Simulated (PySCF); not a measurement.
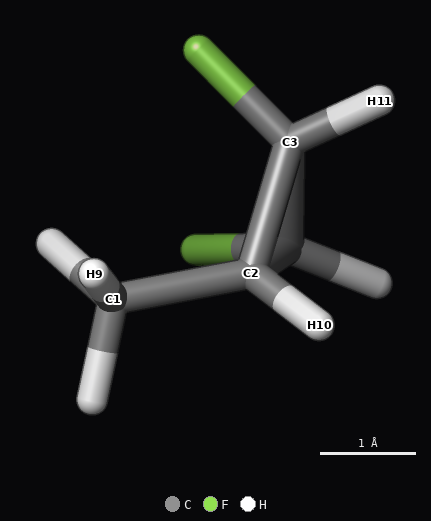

*The input geometry (stick view, seen at a tilt; atoms are numbered from 1 in the order of the input).*

Bond lengths as drawn: C–C 1.50 to 1.51 Å, C–F 1.36 Å and C–H 1.08 to 1.09 Å.

**C4H6F2: geometry relaxation**

The run: geometry relaxation of C4H6F2. Method and program: PBE0-D3(BJ)/def2-SVP geometry optimisation from a GFN2-xTB Hessian, gas phase (PySCF 2.14.0).

## Input file
```
{"job": {"kind": "geom", "xc": "PBE0", "basis": "def2-SVP", "d3": "d3bj", "grid": 1, "maxiter": 40}, "charge": 0, "multiplicity": 1}
C      1.355715    -0.452183     0.337465
C      0.301240     0.340853    -0.393771
C     -0.926946     0.793129     0.349979
F     -1.044557     0.468661     1.662846
C     -1.032416    -0.296364    -0.679518
F     -1.242410    -1.571973    -0.265371
H      0.892837    -1.105397     1.072471
H      1.919939    -1.061861    -0.364929
H      2.040894     0.219471     0.850104
H      0.681104     1.017739    -1.149229
H     -1.381554     1.758555     0.160431
H     -1.562648    -0.111317    -1.606507
```

The first line tells a small driver script what to run in PySCF; the rest is the geometry in Å.

Run as:
```bash
OMP_NUM_THREADS=1 python <driver script> task.json out
```

## Log
```
step      E/eV     max force
  0     -9661.02093   0.6064
  1     -9661.05334   0.0899
  2     -9661.05391   0.0126
```

## Trajectory as extended XYZ (Å, eV, eV/Å), 3 frames, from step=0 to step=2
```
12
Properties=species:S:1:pos:R:3:forces:R:3 step=0 energy=-9661.02093
C     1.3557   -0.4522    0.3375   -0.5080   0.2510  -0.2160
C     0.3012    0.3409   -0.3938   -0.2010  -0.2760   0.3090
C    -0.9269    0.7931    0.3500    0.0290  -0.4620   0.1640
F    -1.0446    0.4687    1.6628    0.1140  -0.1960  -0.1880
C    -1.0324   -0.2964   -0.6795    0.0640  -0.1420   0.4660
F    -1.2424   -1.5720   -0.2654    0.1540   0.1830   0.1800
H     0.8928   -1.1054    1.0725   -0.0810  -0.2520   0.2740
H     1.9199   -1.0619   -0.3649    0.2380  -0.2490  -0.2320
H     2.0409    0.2195    0.8501    0.2840   0.2180   0.2120
H     0.6811    1.0177   -1.1492    0.1010   0.3070  -0.3340
H    -1.3816    1.7586    0.1604   -0.0890   0.3860  -0.2460
H    -1.5626   -0.1113   -1.6065   -0.1040   0.2330  -0.3900
12
Properties=species:S:1:pos:R:3:forces:R:3 step=1 energy=-9661.05334
C     1.3464   -0.4490    0.3345    0.0760  -0.0350   0.0330
C     0.2957    0.3427   -0.3937   -0.0190   0.0460  -0.0460
C    -0.9341    0.7906    0.3478    0.0130   0.0010  -0.0370
F    -1.0464    0.4173    1.6431   -0.0170   0.0210  -0.0110
C    -1.0379   -0.2933   -0.6761    0.0170   0.0360  -0.0020
F    -1.2334   -1.5497   -0.2137   -0.0250   0.0090  -0.0280
H     0.8938   -1.1145    1.0817    0.0080   0.0250  -0.0250
H     1.9228   -1.0698   -0.3689   -0.0140   0.0220   0.0170
H     2.0476    0.2208    0.8560   -0.0180  -0.0140  -0.0190
H     0.6669    1.0332   -1.1614   -0.0280  -0.0320   0.0370
H    -1.3695    1.7779    0.1520    0.0030  -0.0400   0.0380
H    -1.5507   -0.1068   -1.6273    0.0030  -0.0380   0.0430
12
Properties=species:S:1:pos:R:3:forces:R:3 step=2 energy=-9661.05391
C     1.3497   -0.4489    0.3354    0.0040   0.0000  -0.0030
C     0.2962    0.3416   -0.3933    0.0040  -0.0010  -0.0010
C    -0.9337    0.7898    0.3472   -0.0070   0.0070   0.0010
F    -1.0506    0.4159    1.6419    0.0030  -0.0030  -0.0020
C    -1.0376   -0.2925   -0.6773   -0.0070   0.0030  -0.0100
F    -1.2405   -1.5487   -0.2184    0.0030  -0.0040   0.0040
H     0.8971   -1.1094    1.0857    0.0040   0.0030  -0.0020
H     1.9227   -1.0725   -0.3669    0.0000   0.0050   0.0000
H     2.0519    0.2227    0.8514   -0.0010   0.0000  -0.0030
H     0.6655    1.0318   -1.1602   -0.0070  -0.0020   0.0030
H    -1.3693    1.7768    0.1562    0.0010  -0.0080   0.0040
H    -1.5503   -0.1073   -1.6278    0.0020  -0.0020   0.0090
```

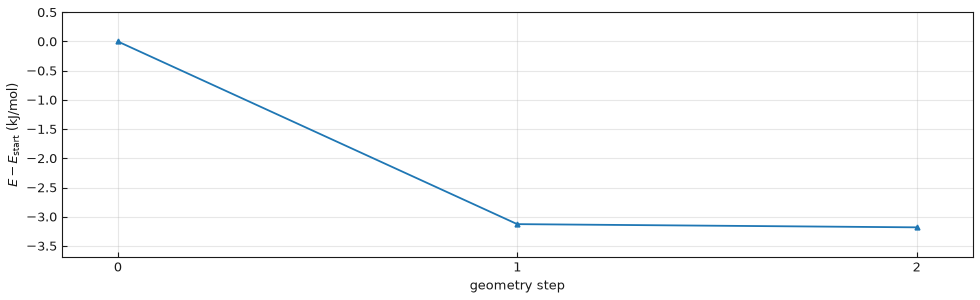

*Progress of the relaxation, step by step (steps are counted from 0).*

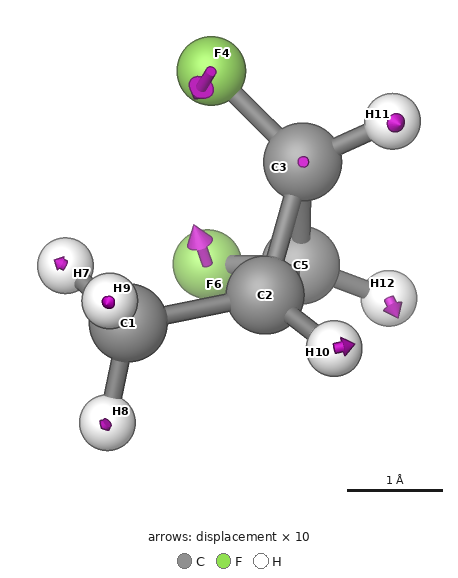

*The starting structure with the displacements as pink arrows, magnified 10 times (ball-and-stick view, seen at a tilt). The two geometries are laid on each other by the best rigid fit.*

Over 2 geometry steps the energy falls by 3.18 kJ/mol. Largest force component: 0.51 eV/Å at the start, 0.01 eV/Å at the end. The largest move after the best rigid fit is that of F4, 0.057 Å. By element the largest moves are F 0.057 Å, H 0.025 Å, C 0.008 Å. Among the contacts that change: C2–H10 1.083 → 1.096 Å, C1–H7 1.087 → 1.097 Å, C3–C5 1.503 → 1.494 Å, C3–F4 1.357 → 1.353 Å. Among the angles that change: F4–C3–H11 110.2° → 112.4°, F4–C3–C5 118.9° → 116.8°. (Atoms are counted from 1 in the order of the input.)

## Results in brief

- outcome: converged
- total energy: −355.037186 hartree
- hardware: 1 CPU thread, shared host
- wall time: 16 s
- peak memory: 0.54 GiB

Hardware used: one thread of Intel Xeon at 2.7 GHz. The machine was shared with other jobs.
